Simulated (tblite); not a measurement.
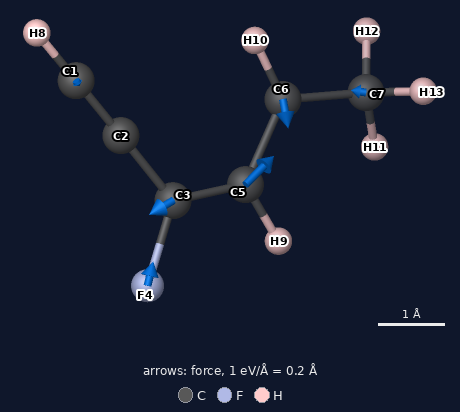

Starting geometry of C6H6F (charge +1) with the computed forces as blue arrows. The picture is a ball-and-stick view, seen at a tilt.

The calculation used GFN2-xTB geometry optimisation, gas phase (tblite). 

Question: Is this structure relaxed? If not, where do the atoms go?

Answer: It isn't relaxed: the largest force vector, on C5, is 3.41 eV/Å. The final displacements have little in common with the starting forces (cosine between the two patterns 0.15). H13 moves most after the best rigid fit: 0.47 Å. By element the largest moves are H 0.47 Å, F 0.21 Å, C 0.13 Å. Some distances before and after: C5–C6 1.445 → 1.375 Å, C3–F4 1.358 → 1.303 Å, C3–C5 1.351 → 1.391 Å, C6–C7 1.483 → 1.444 Å. Among the angles between lasting bonds that change: H12–C7–H13 107.6° → 102.7°, C5–C6–C7 120.4° → 124.0°, C6–C5–H9 116.7° → 120.2°. Among other motions, groups turn about C6–C7 by about 25°. After 80 geometry steps the energy has fallen by 6.59 kcal/mol.

Cost: the GFN2-xTB geometry optimisation behind this (13 atoms in its input) took 0.32 s (wall time) on one thread of Arm Neoverse V2, with a peak memory of 0.18 GiB. The host was shared with other jobs, which can slow a run.
